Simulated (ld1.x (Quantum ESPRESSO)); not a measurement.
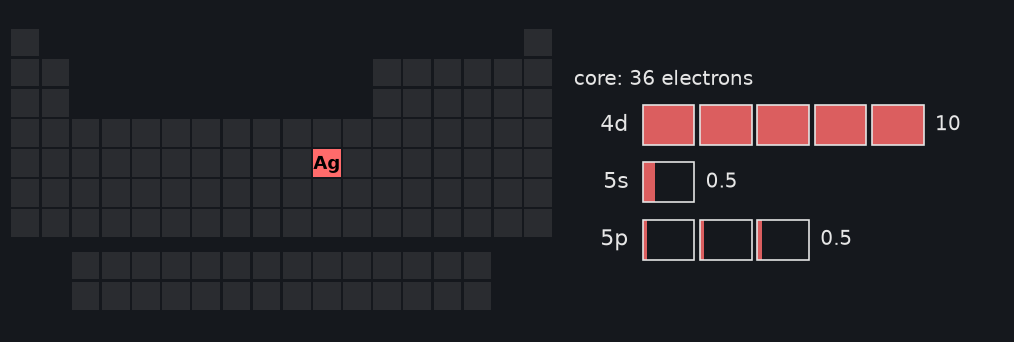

Left, the place of silver in the periodic table; right, the valence shells of the reference configuration: a box for each of the 2l + 1 orbitals, shaded by the share of the shell that is filled, with the electron count at the right.

Pseudopotential generation: Ag (part 1 of 2)

- system: silver (Ag, Z = 47), core [Kr], reference valence 4d10 5s0.5 5p0.5, valence charge 11.
- method: PAW potential, LDA (PZ), fully relativistic, made with ld1.x (Quantum ESPRESSO) 7.5

The input:
```
 &input
   title='Ag', zed=47., rel=2, dft='PZ', iswitch=3,
   config='[Kr] 4d10 4f-2 5s0.5 5p0.5', rel_dist='average',
   nld=7, rlderiv=3.65, eminld=-3.0, emaxld=5.0, deld=0.02
 /
 &inputp
   pseudotype=3, lpaw=.true., tm=.true., lloc=-1, rcloc=1.75,
   nlcc=.true., new_core_ps=.true., rcore=1.15,
   which_augfun='BESSEL', rmatch_augfun=1.05,
   file_pseudopw='Ag.UPF', file_wfcaegen='ae.wfc', file_wfcncgen='nc.wfc', file_beta='beta', file_chi='chi', file_wfcusgen='us.wfc'
 /
7
5S  1  0   0.50   0.00  1.85  2.20  0.0
5S  1  0   0.00   0.20  1.85  2.20  0.0
5P  2  1   0.50   0.00  2.60  3.35  0.0
5P  2  1   0.00   3.90  2.60  3.35  0.0
4D  3  2  10.00   0.00  1.00  1.35  0.0
4D  3  2   0.00   2.35  1.00  1.35  0.0
4F  4  3  -2.00   0.05  2.00  2.50  0.0
 &test
   configts(1)='4d10 5s0.5 5p0.5'
 /
```

Input of the test run:
```
 &input
   title='Ag', zed=47., rel=2, dft='PZ', iswitch=2,
   config='[Kr] 4d10 4f-2 5s0.5 5p0.5', rel_dist='average'
 /
 &test
   file_pseudo='Ag.UPF', nconf=8,
   configts(1)='4d10 5s0.5 5p0.5',
   configts(2)='4d10 5s1 5p0',
   configts(3)='4d10 5s0 5p0',
   configts(4)='4d9 5s0 5p0',
   configts(5)='4d7 5s0 5p0',
   configts(6)='4d9 5s2 5p0',
   configts(7)='4d9 5s1 5p1',
   configts(8)='4d10 5s0 5p1'
 /
```

Hardware: 1 CPU thread, shared host.

Launched with:
```bash
ld1.x < Ag.in > Ag.out
```

Output:
```
     Program LD1 v.7.5

     !!!!!!!!!!!!!!!!!!! WARNING !!!!!!!!!!!!!!!!!!!!!!!
     Message from routine ld1_readin:
     US requires at least two energies per channel 4F
     !!!!!!!!!!!!!!!!!!!!!!!!!!!!!!!!!!!!!!!!!!!!!!!!!!!

     !!!!!!!!!!!!!!!!!!! WARNING !!!!!!!!!!!!!!!!!!!!!!!
     Message from routine ld1_readin:
     US requires at least two energies per channel 4F
     !!!!!!!!!!!!!!!!!!!!!!!!!!!!!!!!!!!!!!!!!!!!!!!!!!!
     --------------------------- All-electron run ----------------------------

     Ag
     dirac relativistic calculation

     atomic number is 47.00
     dft =PZ   lsd =0 sic =0 latt =0  beta=0.20 tr2=1.0E-14
     Exchange-correlation= PZ
                           (   1   1   0   0   0   0   0)
     mesh =1237 r(mesh) =  99.46963 a.u. xmin = -7.00 dx = 0.01250
     1 Ry =  13.60569312 eV, c = 137.03599908

     n l j   nl                  e(Ry)          e(Ha)          e(eV)
     Spin orbit split results
     1 0 0.5 1S 1( 2.00)     -1858.4268      -929.2134    -25285.1846
     2 0 0.5 2S 1( 2.00)      -273.6888      -136.8444     -3723.7252
     2 1 0.5 2P 1( 2.00)      -254.4954      -127.2477     -3462.5861
     2 1 1.5 2P 1( 4.00)      -241.6285      -120.8143     -3287.5236
     3 0 0.5 3S 1( 2.00)       -50.2043       -25.1021      -683.0643
     3 1 0.5 3P 1( 2.00)       -42.5602       -21.2801      -579.0608
     3 1 1.5 3P 1( 4.00)       -40.2892       -20.1446      -548.1625
     4 0 0.5 4S 1( 2.00)        -7.0607        -3.5304       -96.0658
     4 1 0.5 4P 1( 2.00)        -4.6485        -2.3243       -63.2465
     4 1 1.5 4P 1( 4.00)        -4.2695        -2.1347       -58.0893
     3 2 1.5 3D 1( 4.00)       -26.7031       -13.3515      -363.3137
     3 2 2.5 3D 1( 6.00)       -26.2452       -13.1226      -357.0846
     4 2 1.5 4D 1( 4.00)        -0.6640        -0.3320        -9.0337
     4 2 2.5 4D 1( 6.00)        -0.6225        -0.3112        -8.4693
     5 0 0.5 5S 1( 0.50)        -0.4004        -0.2002        -5.4482
     5 1 0.5 5P 1( 0.17)        -0.1125        -0.0563        -1.5312
     5 1 1.5 5P 1( 0.33)        -0.1020        -0.0510        -1.3871
     Averaged results
     1 0     1S 1( 2.00)     -1858.4268      -929.2134    -25285.1846
     2 0     2S 1( 2.00)      -273.6888      -136.8444     -3723.7252
     2 1     2P 1( 6.00)      -245.9175      -122.9587     -3345.8778
     3 0     3S 1( 2.00)       -50.2043       -25.1021      -683.0643
     3 1     3P 1( 6.00)       -41.0462       -20.5231      -558.4619
     4 0     4S 1( 2.00)        -7.0607        -3.5304       -96.0658
     4 1     4P 1( 6.00)        -4.3958        -2.1979       -59.8084
     3 2     3D 1(10.00)       -26.4284       -13.2142      -359.5763
     4 2     4D 1(10.00)        -0.6391        -0.3195        -8.6950
     5 0     5S 1( 0.50)        -0.4004        -0.2002        -5.4482
     5 1     5P 1( 0.50)        -0.1055        -0.0527        -1.4351

     final scf error:  6.7E-16 reached in  27 iterations

     Etot =  -10624.528171 Ry,   -5312.264085 Ha, -144554.069867 eV

     Ekin =   11116.083120 Ry,    5558.041560 Ha,  151242.015660 eV
     Encl =  -25772.600483 Ry,  -12886.300242 Ha, -350654.093158 eV
     Eh   =    4320.838415 Ry,    2160.419207 Ha,   58788.001503 eV
     Exc  =    -288.849222 Ry,    -144.424611 Ha,   -3929.993872 eV

     normalization and overlap integrals

     s(1S/1S) =  1.000000  <r> =   0.0311  <r2> =    0.0013  r(max) =   0.0202
     s(2S/2S) =  1.000000  <r> =   0.1347  <r2> =    0.0214  r(max) =   0.1136
     s(2P/2P) =  1.000000  <r> =   0.1142  <r2> =    0.0160  r(max) =   0.0885
     s(2P/2P) =  1.000000  <r> =   0.1192  <r2> =    0.0173  r(max) =   0.0930
     s(3S/3S) =  1.000000  <r> =   0.3690  <r2> =    0.1559  r(max) =   0.3328
     s(3P/3P) =  1.000000  <r> =   0.3605  <r2> =    0.1512  r(max) =   0.3206
     s(3P/3P) =  1.000000  <r> =   0.3714  <r2> =    0.1603  r(max) =   0.3287
     s(4S/4S) =  1.000000  <r> =   0.9113  <r2> =    0.9427  r(max) =   0.8186
     s(4P/4P) =  1.000000  <r> =   0.9786  <r2> =    1.0999  r(max) =   0.8606
     s(4P/4P) =  1.000000  <r> =   1.0110  <r2> =    1.1745  r(max) =   0.8824
     s(3D/3D) =  1.000000  <r> =   0.3440  <r2> =    0.1411  r(max) =   0.2725
     s(3D/3D) =  1.000000  <r> =   0.3475  <r2> =    0.1439  r(max) =   0.2759
     s(4D/4D) =  1.000000  <r> =   1.3979  <r2> =    2.4242  r(max) =   1.0252
     s(4D/4D) =  1.000000  <r> =   1.4237  <r2> =    2.5220  r(max) =   1.0381
     s(5S/5S) =  1.000000  <r> =   3.0594  <r2> =   10.8773  r(max) =   2.4592
     s(5P/5P) =  1.000000  <r> =   4.6911  <r2> =   26.5679  r(max) =   3.4465
     s(5P/5P) =  1.000000  <r> =   4.9285  <r2> =   29.3019  r(max) =   3.6232

     ------------------------ End of All-electron run ------------------------

     --------------------- Generating PAW atomic setup --------------------

      Generating local potential from pseudized AE potential:
      Matching radius rcloc =   1.7500

      Local pseudo, rcloc= 1.733 Estimated cut-off energy=     8.39 Ry

      Computing core charge for nlcc:

       r > 1.16 : true rho core
      Core charge pseudized with two Bessel functions
      Integrated core pseudo-charge :  12.29

     Fully relativistic calculation: |psi|^2

     Wfc 5S LC norm =  0.99996014 SC norm =  0.00003885 missing  0.00000101
     Speed at rcutus      0.576 a.u.,  v/c =  0.004203,  (v/c)^2 =  0.00001766

     Wfc 5P LC norm =  0.99998423 SC norm =  0.00001570 missing  0.00000007
     Speed at rcutus      0.299 a.u.,  v/c =  0.002184,  (v/c)^2 =  0.00000477

     Wfc 5P LC norm =  0.99998589 SC norm =  0.00001204 missing  0.00000206
     Speed at rcutus      0.293 a.u.,  v/c =  0.002138,  (v/c)^2 =  0.00000457

     Wfc 4D LC norm =  0.99979050 SC norm =  0.00020949 missing  0.00000001
     Speed at rcutus      1.601 a.u.,  v/c =  0.011682,  (v/c)^2 =  0.00013647

     Wfc 4D LC norm =  0.99979663 SC norm =  0.00020323 missing  0.00000014
     Speed at rcutus      1.608 a.u.,  v/c =  0.011738,  (v/c)^2 =  0.00013777
      Wfc-us  5S rcutus= 2.225  Estimated cut-off energy=     8.67 Ry
      Wfc-us  5S rcutus= 2.225  Estimated cut-off energy=     9.46 Ry
      Wfc-us  5P rcutus= 3.320  Estimated cut-off energy=     6.76 Ry
      Wfc-us  5P rcutus= 3.320  Estimated cut-off energy=     6.71 Ry
      Wfc-us  5P rcutus= 3.320  Estimated cut-off energy=     7.78 Ry
      Wfc-us  5P rcutus= 3.320  Estimated cut-off energy=     7.56 Ry
      Wfc-us  4D rcutus= 1.350  Estimated cut-off energy=    62.63 Ry
      Wfc-us  4D rcutus= 1.350  Estimated cut-off energy=    62.54 Ry
      Wfc-us  4D rcutus= 1.350  Estimated cut-off energy=    77.69 Ry
      Wfc-us  4D rcutus= 1.350  Estimated cut-off energy=    76.72 Ry
      Wfc-us  4F rcutus= 2.521  Estimated cut-off energy=    21.87 Ry
      Wfc-us  4F rcutus= 2.521  Estimated cut-off energy=    21.87 Ry

     Required augmentation: BESSEL   radius:    1.050000
     Suggested rho cutoff for augmentation: 139.93 Ry

     Estimated PAW energy = -345.758536 Ryd

     The PAW screened D coefficients
     0.60644     0.65817     0.00000     0.00000     0.00000     0.00000
     0.00000     0.00000     0.00000     0.00000     0.00000     0.00000
     0.65817     0.71472     0.00000     0.00000     0.00000     0.00000
     0.00000     0.00000     0.00000     0.00000     0.00000     0.00000
     0.00000     0.00000     0.21133     0.00000     0.43663     0.00000
     0.00000     0.00000     0.00000     0.00000     0.00000     0.00000
     0.00000     0.00000     0.00000     0.18282     0.00000     0.42310
     0.00000     0.00000     0.00000     0.00000     0.00000     0.00000
     0.00000     0.00000     0.43663     0.00000     0.97255     0.00000
     0.00000     0.00000     0.00000     0.00000     0.00000     0.00000
     0.00000     0.00000     0.00000     0.42310     0.00000     1.03932
     0.00000     0.00000     0.00000     0.00000     0.00000     0.00000
     0.00000     0.00000     0.00000     0.00000     0.00000     0.00000
    -1.81873     0.00000    -1.37040     0.00000     0.00000     0.00000
     0.00000     0.00000     0.00000     0.00000     0.00000     0.00000
     0.00000    -1.72824     0.00000    -1.31793     0.00000     0.00000
     0.00000     0.00000     0.00000     0.00000     0.00000     0.00000
    -1.37040     0.00000    -1.03255     0.00000     0.00000     0.00000
     0.00000     0.00000     0.00000     0.00000     0.00000     0.00000
     0.00000    -1.31793     0.00000    -1.00203     0.00000     0.00000
     0.00000     0.00000     0.00000     0.00000     0.00000     0.00000
     0.00000     0.00000     0.00000     0.00000    -0.01245     0.00000
     0.00000     0.00000     0.00000     0.00000     0.00000     0.00000
     0.00000     0.00000     0.00000     0.00000     0.00000    -0.01241

     The PAW descreened D coefficients (US)
     0.12843     0.11807     0.00000     0.00000     0.00000     0.00000
     0.00000     0.00000     0.00000     0.00000     0.00000     0.00000
     0.11807     0.10714     0.00000     0.00000     0.00000     0.00000
     0.00000     0.00000     0.00000     0.00000     0.00000     0.00000
     0.00000     0.00000    -0.45186     0.00000    -0.82288     0.00000
     0.00000     0.00000     0.00000     0.00000     0.00000     0.00000
     0.00000     0.00000     0.00000    -0.40112     0.00000    -0.89418
     0.00000     0.00000     0.00000     0.00000     0.00000     0.00000
     0.00000     0.00000    -0.82288     0.00000    -2.26638     0.00000
     0.00000     0.00000     0.00000     0.00000     0.00000     0.00000
     0.00000     0.00000     0.00000    -0.89418     0.00000    -2.77362
     0.00000     0.00000     0.00000     0.00000     0.00000     0.00000
     0.00000     0.00000     0.00000     0.00000     0.00000     0.00000
    -1.35752     0.00000    -0.91927     0.00000     0.00000     0.00000
     0.00000     0.00000     0.00000     0.00000     0.00000     0.00000
     0.00000    -1.32377     0.00000    -0.90739     0.00000     0.00000
     0.00000     0.00000     0.00000     0.00000     0.00000     0.00000
    -0.91927     0.00000    -0.61075     0.00000     0.00000     0.00000
     0.00000     0.00000     0.00000     0.00000     0.00000     0.00000
     0.00000    -0.90739     0.00000    -0.60721     0.00000     0.00000
     0.00000     0.00000     0.00000     0.00000     0.00000     0.00000
     0.00000     0.00000     0.00000     0.00000     0.02934     0.00000
     0.00000     0.00000     0.00000     0.00000     0.00000     0.00000
     0.00000     0.00000     0.00000     0.00000     0.00000     0.02423

     ------------------- End of pseudopotential generation -------------------

     --------------------------- All-electron run ----------------------------

     Ag
     dirac relativistic calculation

     atomic number is 47.00
     dft = SLA  PZ   NOGX NOGC   lsd =0 sic =0 latt =0  beta=0.20 tr2=1.0E-14
     Exchange-correlation=  SLA  PZ   NOGX NOGC
                           (   1   1   0   0   0   0   0)
     mesh =1237 r(mesh) =  99.46963 a.u. xmin = -7.00 dx = 0.01250
     1 Ry =  13.60569312 eV, c = 137.03599908

     n l j   nl                  e(Ry)          e(Ha)          e(eV)
     Spin orbit split results
     1 0 0.5 1S 1( 2.00)     -1858.4268      -929.2134    -25285.1846
     2 0 0.5 2S 1( 2.00)      -273.6888      -136.8444     -3723.7252
     2 1 0.5 2P 1( 2.00)      -254.4954      -127.2477     -3462.5861
     2 1 1.5 2P 1( 4.00)      -241.6285      -120.8143     -3287.5236
     3 0 0.5 3S 1( 2.00)       -50.2043       -25.1021      -683.0643
     3 1 0.5 3P 1( 2.00)       -42.5602       -21.2801      -579.0608
     3 1 1.5 3P 1( 4.00)       -40.2892       -20.1446      -548.1625
     4 0 0.5 4S 1( 2.00)        -7.0607        -3.5304       -96.0658
     4 1 0.5 4P 1( 2.00)        -4.6485        -2.3243       -63.2465
     4 1 1.5 4P 1( 4.00)        -4.2695        -2.1347       -58.0893
     3 2 1.5 3D 1( 4.00)       -26.7031       -13.3515      -363.3137
     3 2 2.5 3D 1( 6.00)       -26.2452       -13.1226      -357.0846
     4 2 1.5 4D 1( 4.00)        -0.6640        -0.3320        -9.0337
     4 2 2.5 4D 1( 6.00)        -0.6225        -0.3112        -8.4693
     5 0 0.5 5S 1( 0.50)        -0.4004        -0.2002        -5.4482
     5 1 0.5 5P 1( 0.17)        -0.1125        -0.0563        -1.5312
     5 1 1.5 5P 1( 0.33)        -0.1020        -0.0510        -1.3871
     Averaged results
     1 0     1S 1( 2.00)     -1858.4268      -929.2134    -25285.1846
     2 0     2S 1( 2.00)      -273.6888      -136.8444     -3723.7252
     2 1     2P 1( 6.00)      -245.9175      -122.9587     -3345.8778
     3 0     3S 1( 2.00)       -50.2043       -25.1021      -683.0643
     3 1     3P 1( 6.00)       -41.0462       -20.5231      -558.4619
     4 0     4S 1( 2.00)        -7.0607        -3.5304       -96.0658
     4 1     4P 1( 6.00)        -4.3958        -2.1979       -59.8084
     3 2     3D 1(10.00)       -26.4284       -13.2142      -359.5763
     4 2     4D 1(10.00)        -0.6391        -0.3195        -8.6950
     5 0     5S 1( 0.50)        -0.4004        -0.2002        -5.4482
     5 1     5P 1( 0.50)        -0.1055        -0.0527        -1.4351

     final scf error:  6.7E-16 reached in  27 iterations

     Etot =  -10624.528171 Ry,   -5312.264085 Ha, -144554.069867 eV

     Ekin =   11116.083120 Ry,    5558.041560 Ha,  151242.015660 eV
     Encl =  -25772.600483 Ry,  -12886.300242 Ha, -350654.093158 eV
     Eh   =    4320.838415 Ry,    2160.419207 Ha,   58788.001503 eV
     Exc  =    -288.849222 Ry,    -144.424611 Ha,   -3929.993872 eV

     normalization and overlap integrals

     s(1S/1S) =  1.000000  <r> =   0.0311  <r2> =    0.0013  r(max) =   0.0202
     s(2S/2S) =  1.000000  <r> =   0.1347  <r2> =    0.0214  r(max) =   0.1136
     s(2P/2P) =  1.000000  <r> =   0.1142  <r2> =    0.0160  r(max) =   0.0885
     s(2P/2P) =  1.000000  <r> =   0.1192  <r2> =    0.0173  r(max) =   0.0930
     s(3S/3S) =  1.000000  <r> =   0.3690  <r2> =    0.1559  r(max) =   0.3328
     s(3P/3P) =  1.000000  <r> =   0.3605  <r2> =    0.1512  r(max) =   0.3206
     s(3P/3P) =  1.000000  <r> =   0.3714  <r2> =    0.1603  r(max) =   0.3287
     s(4S/4S) =  1.000000  <r> =   0.9113  <r2> =    0.9427  r(max) =   0.8186
     s(4P/4P) =  1.000000  <r> =   0.9786  <r2> =    1.0999  r(max) =   0.8606
     s(4P/4P) =  1.000000  <r> =   1.0110  <r2> =    1.1745  r(max) =   0.8824
     s(3D/3D) =  1.000000  <r> =   0.3440  <r2> =    0.1411  r(max) =   0.2725
     s(3D/3D) =  1.000000  <r> =   0.3475  <r2> =    0.1439  r(max) =   0.2759
     s(4D/4D) =  1.000000  <r> =   1.3979  <r2> =    2.4242  r(max) =   1.0252
     s(4D/4D) =  1.000000  <r> =   1.4237  <r2> =    2.5220  r(max) =   1.0381
     s(5S/5S) =  1.000000  <r> =   3.0594  <r2> =   10.8773  r(max) =   2.4592
     s(5P/5P) =  1.000000  <r> =   4.6911  <r2> =   26.5679  r(max) =   3.4465
     s(5P/5P) =  1.000000  <r> =   4.9285  <r2> =   29.3019  r(max) =   3.6232

     ------------------------ End of All-electron run ------------------------

     Computing logarithmic derivative in   3.64597
     Computing logarithmic derivative in   3.64597
     Computing the partial wave expansion
     R is outside the sphere for l=    0 j= 0.50
     R is outside the sphere for l=    0 j= 0.50
     R is outside the sphere for l=    1 j= 0.50
     R is outside the sphere for l=    1 j= 0.50
     R is outside the sphere for l=    1 j= 1.50
     R is outside the sphere for l=    1 j= 1.50
     R is outside the sphere for l=    2 j= 1.50
     R is outside the sphere for l=    2 j= 1.50
     R is outside the sphere for l=    2 j= 2.50
     R is outside the sphere for l=    2 j= 2.50
     R is outside the sphere for l=    3 j= 2.50
     R is outside the sphere for l=    3 j= 3.50

     ---------------------- Testing the pseudopotential ----------------------

     Ag
     dirac relativistic calculation

     atomic number is 47.00   valence charge is 11.00
     dft = SLA  PZ   NOGX NOGC   lsd =0 sic =0 latt =0  beta=0.20 tr2=1.0E-14
     mesh =1237 r(mesh) =  99.46963 xmin = -7.00 dx = 0.01250

     n l  j  nl             e AE (Ry)       e PS (Ry)    De AE-PS (Ry)
     3 2 1.5 4D   1( 4.00)       -0.66396       -0.66397        0.00000
     3 2 2.5 4D   1( 6.00)       -0.62248       -0.62249        0.00001
     1 0 0.5 5S   1( 0.50)       -0.40044       -0.40044        0.00000
     2 1 0.5 5P   1( 0.17)       -0.11254       -0.11254       -0.00000
     2 1 1.5 5P   1( 0.33)       -0.10195       -0.10195        0.00000

     eps = 4.4E-16  iter =  4

     Etot =  -10624.528171 Ry,   -5312.264085 Ha, -144554.069867 eV
     Etotps =  -345.758568 Ry,    -172.879284 Ha,   -4704.284970 eV

     Ekin =     157.548818 Ry,      78.774409 Ha,    2143.560872 eV
     Encl =    -285.816842 Ry,    -142.908421 Ha,   -3888.736237 eV
     Ehrt =      71.358665 Ry,      35.679333 Ha,     970.884104 eV
     Ecxc =    -288.849210 Ry,    -144.424605 Ha,   -3929.993710 eV
     (Ecc =     -22.911080 Ry,     -11.455540 Ha,    -311.721130 eV)

     ---------------------- End of pseudopotential test ----------------------
```

Output of the test run (extracts):
```
     ---------------------- Testing the pseudopotential ----------------------

     Ag
     dirac relativistic calculation

     atomic number is 47.00   valence charge is 11.00
     dft =SLA  PZ   NOGX NOGC   lsd =0 sic =0 latt =0  beta=0.20 tr2=1.0E-14
     mesh =1237 r(mesh) =  99.46963 xmin = -7.00 dx = 0.01250

     n l  j  nl             e AE (Ry)       e PS (Ry)    De AE-PS (Ry)
     3 2 1.5 4D   1( 4.00)       -0.66396       -0.66397        0.00000
     3 2 2.5 4D   1( 6.00)       -0.62248       -0.62249        0.00001
     1 0 0.5 5S   1( 0.50)       -0.40044       -0.40044        0.00000
     2 1 0.5 5P   1( 0.17)       -0.11254       -0.11254       -0.00000
     2 1 1.5 5P   1( 0.33)       -0.10195       -0.10195        0.00000

     eps = 4.4E-16  iter =  4

     Etot =  -10624.528171 Ry,   -5312.264085 Ha, -144554.069868 eV
     Etotps =  -345.758568 Ry,    -172.879284 Ha,   -4704.284970 eV

     Ekin =     157.548818 Ry,      78.774409 Ha,    2143.560872 eV
     Encl =    -285.816842 Ry,    -142.908421 Ha,   -3888.736237 eV
     Ehrt =      71.358665 Ry,      35.679333 Ha,     970.884104 eV
     Ecxc =    -288.849210 Ry,    -144.424605 Ha,   -3929.993710 eV
     (Ecc =     -22.911080 Ry,     -11.455540 Ha,    -311.721130 eV)

     ---------------------- End of pseudopotential test ----------------------

     ---------------------- Testing the pseudopotential ----------------------

     Ag
     dirac relativistic calculation

     atomic number is 47.00   valence charge is 11.00
     dft =SLA  PZ   NOGX NOGC   lsd =0 sic =0 latt =0  beta=0.20 tr2=1.0E-14
     mesh =1237 r(mesh) =  99.46963 xmin = -7.00 dx = 0.01250

     n l  j  nl             e AE (Ry)       e PS (Ry)    De AE-PS (Ry)
     3 2 1.5 4D   1( 4.00)       -0.58825       -0.58838        0.00013
     3 2 2.5 4D   1( 6.00)       -0.54698       -0.54710        0.00012
     1 0 0.5 5S   1( 1.00)       -0.34697       -0.34670       -0.00028
     2 1 0.5 5P   1( 0.00)       -0.06906       -0.06857       -0.00049
     2 1 1.5 5P   1( 0.00)       -0.05931       -0.05886       -0.00045

     eps = 7.6E-15  iter =  9

     Etot =  -10624.672538 Ry,   -5312.336269 Ha, -144556.034079 eV
     Etotps =  -345.903037 Ry,    -172.951518 Ha,   -4706.250566 eV
     dEtot_ae =      -0.144367 Ry
     dEtot_ps =      -0.144469 Ry,   Delta E=       0.000102 Ry

     Ekin =     157.438548 Ry,      78.719274 Ha,    2142.060572 eV
     Encl =    -286.615517 Ry,    -143.307759 Ha,   -3899.602771 eV
     Ehrt =      72.189808 Ry,      36.094904 Ha,     982.192368 eV
     Ecxc =    -288.915875 Ry,    -144.457938 Ha,   -3930.900736 eV
     (Ecc =     -22.911080 Ry,     -11.455540 Ha,    -311.721130 eV)

     ---------------------- End of pseudopotential test ----------------------
```

(Continued in part 2.) Outcome of the run: generated.

Timing: the calculation behind this took 3.6 s on one thread (processor not recorded).
